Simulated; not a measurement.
System: the Yb²⁺ ion, configuration [Kr] 4d10 4f14 5s2 5p5.5 5f0.5 (5p: 3 up, 2.5 down, 5f: 0.5 up, 0 down). Method: scalar-relativistic Kohn-Sham, exchange-only B88, spin-polarised, spherical densities, finite nucleus; computed with the in-house radial solver.

Wanted: the radial spin density.

The curve integrates to 1 unpaired electron, held by 5p (+0.5) and 5f (+0.5). Its largest value, 0.490 electrons/bohr, lies near r = 1.2 bohr. Regions of the opposite sign hold 0.0049 electrons in all, from the polarisation of filled shells.

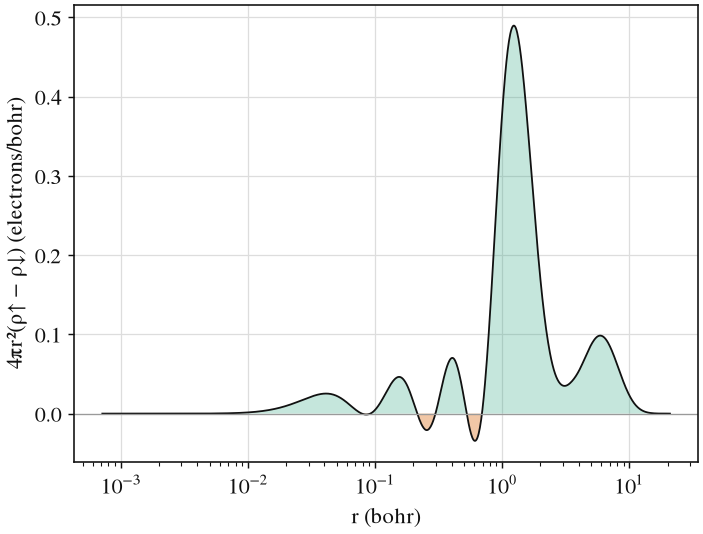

The run behind this took 0.36 s of wall time on one thread (processor not recorded).
